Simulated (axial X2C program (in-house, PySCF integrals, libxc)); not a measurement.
# Run report: IAs, relativistic diatomic calculation

System: IAs, single determinant with Ω = 1.
Method: HF, two-component X2C with atomic mean-field Coulomb and Gaunt terms, I dyall-cv3z, As dyall-cv3z (cores contracted) (axial X2C program (in-house, PySCF integrals, libxc)).

**The input**
```
{"zs": [53, 33], "q": 0, "bas": ["dyall-cv3z", "dyall-cv3z"], "levels": ["PBE0", "HF", "M06", "LDA", "PBE"], "cc": true, "r0": 2.54, "thr": -2.0, "nmax": 140}
```

The line is the task of a batch: nuclear charges, charge, bases, the levels to run, a first guess of the distance and further settings. This report covers HF with spin-orbit coupling. The log is that of the reference distance 2.501 Å.

The run was one of a batch that the task file lists, launched with:
```bash
python <driver script> task.json out
```

**The program's output**
```
two-component X2C + atomic mean field  HF
basis functions 227  fitting functions 1218  grid points 5801
iter        total energy     max residual
   1      -9368.120170712     2.86e-01
   2      -9368.155785552     6.89e-03
   3      -9368.157257832     3.38e-03
   4      -9368.157557716     1.55e-03
   5      -9368.157696331     9.37e-04
   6      -9368.157749359     4.40e-04
   7      -9368.157757946     1.90e-04
   8      -9368.157760084     7.06e-05
   9      -9368.157760355     3.18e-05
  10      -9368.157760402     2.15e-05
  11      -9368.157760423     1.27e-05
  12      -9368.157760437     6.20e-06
  13      -9368.157760443     2.68e-06
  14      -9368.157760444     8.39e-07
converged
one-electron -13627.97200159  Coulomb 4157.87204766  exact exchange -262.98967865  xc functional 0.00000000  nuclear repulsion 370.06435102  atomic mean-field constant -5.13247888
correlated 12  virtual 280  natural virtual 122  E(MP2) -0.230788874  MP2 remainder -0.003654886
iter   CCSD correlation   residual
   1     -0.245542911   1.13e-01
   2     -0.252768114   4.28e-02
   3     -0.254011786   1.84e-02
   4     -0.254221612   9.20e-03
   5     -0.254329079   3.91e-03
   6     -0.254329048   1.57e-03
   7     -0.254332468   4.97e-04
   8     -0.254333327   1.56e-04
   9     -0.254332297   6.05e-05
  10     -0.254332657   2.59e-05
  11     -0.254332665   1.12e-05
(T) -0.011851447931907153  T1 0.0289  D1 0.0644  max T2 0.075
```

**The points of the curve**

```
R (Å)   E (hartree)  dipole (D; origin at the first atom, positive when the second is positive)  highest filled (eV)  lowest empty (eV)
2.176  −9368.116523                                                                       −0.28                −8.35               0.84
2.276  −9368.139363                                                                        0.17                −8.57               0.73
2.351  −9368.149541                                                                        0.52                −8.72               0.65
2.426  −9368.155323                                                                        0.86                −8.85               0.58
2.501  −9368.157760                                                                        1.20                −8.97               0.51
2.588  −9368.157496                                                                        1.57                −9.08               0.42
2.676  −9368.154900                                                                        1.90                −9.16               0.28
2.789  −9368.149764                                                                        2.13                −9.24              −0.10
2.926  −9368.143683                                                                        1.95                −9.35              −0.42
3.126  −9368.138097                                                                        1.38                −9.56              −0.68
3.401  −9368.134920                                                                        0.75                −9.80              −0.87
3.752  −9368.133939                                                                        0.34                −9.95              −0.99
```

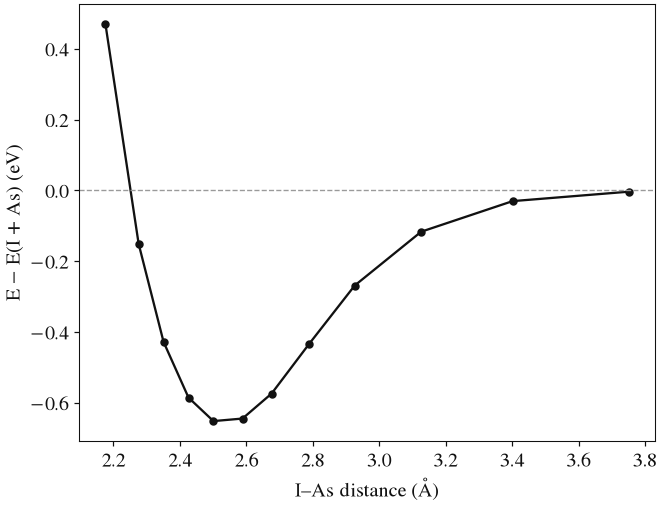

Figure 1. Energy at 12 bond lengths, for one set of occupations held fixed; the line joins the points. A polynomial of degree 6 through 9 points gives rₑ = 2.535 Å, ωₑ = 246.0 cm⁻¹, ωₑxₑ = 0.97 cm⁻¹ and Bₑ = 0.05567 cm⁻¹. The minimum lies 0.66 eV below I + As, each computed as one determinant at the same level.

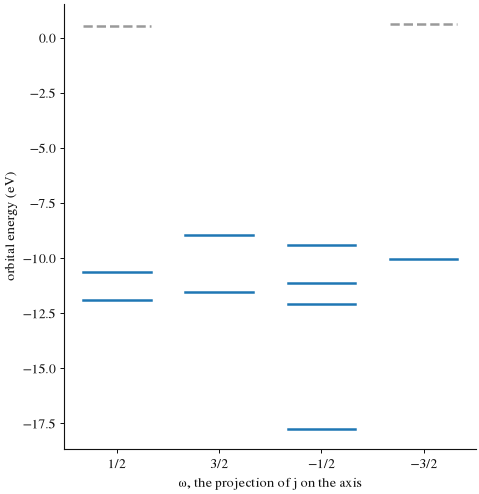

Figure 2. Orbital energies near the frontier at 2.50 Å, filled (solid) and empty (dashed). The highest filled spinor (3/2; 53 % I p, 43 % As p) lies at −8.97 eV, the lowest empty one (1/2; 89 % As p, 6 % I p) at 0.51 eV.

**Summary**

- outcome: converged
- bond length rₑ: 2.535 Å
- ωₑ: 246.0 cm⁻¹
- energy at the minimum: −9368.15800 hartree
- depth below the fragments: 0.66 eV
- hardware: 2 CPU threads, shared host
- wall time: 28 s (CPU time 56 s)

**Remarks**

Hartree–Fock lacks correlation, so it usually binds too weakly.
